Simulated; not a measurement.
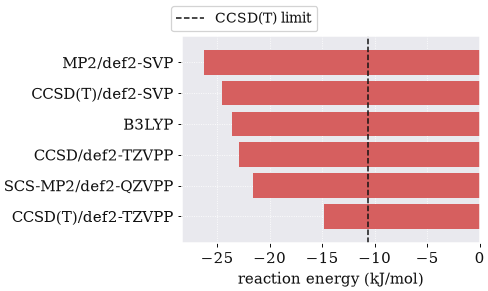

Electronic reaction energy of CH₅AlClFOSi (O[Si](F)([AlH2])CCl) + H₂ ([H][H]) → CH₄ClFOSi (O[SiH](F)CCl) + AlH₃ ([AlH3]) (SMILES in brackets) at several levels (functionals in def2-TZVPP unless a basis is named), isolated molecules at PBE0-D4 triple-zeta geometries, minima by their frequencies, no zero-point or thermal terms. The line is frozen-core CCSD(T) at the basis limit (MP2 extrapolated from triple and quadruple zeta, plus CCSD(T) less MP2 in a smaller set). The distance of MP2/def2-SVP, CCSD(T)/def2-SVP, CCSD/def2-TZVPP, SCS-MP2/def2-QZVPP and CCSD(T)/def2-TZVPP to the limit includes basis error. The limit lies 4.2 kJ/mol from CCSD(T)/def2-TZVPP, so the line itself is uncertain by a part of that.

What do zero-point energy and temperature add?

Zero-point change 8.5 kJ/mol; at 298.15 K and 1 bar the CCSD(T) limit plus thermal terms gives an enthalpy of reaction of −7.2 and a free energy of −13.7 kJ/mol (harmonic PBE0-D4 modes, ideal gas).

Give the values.

| level | kJ/mol | less CCSD(T) limit |
| --- | --- | --- |
| MP2/def2-SVP | −26.2 | −15.6 |
| CCSD(T)/def2-SVP | −24.5 | −13.9 |
| B3LYP | −23.6 | −12.9 |
| CCSD/def2-TZVPP | −22.9 | −12.3 |
| SCS-MP2/def2-QZVPP | −21.6 | −10.9 |
| CCSD(T)/def2-TZVPP | −14.8 | −4.2 |
| CCSD(T) limit | −10.7 | 0.0 |

Known limits of this run: one conformer of each flexible molecule.
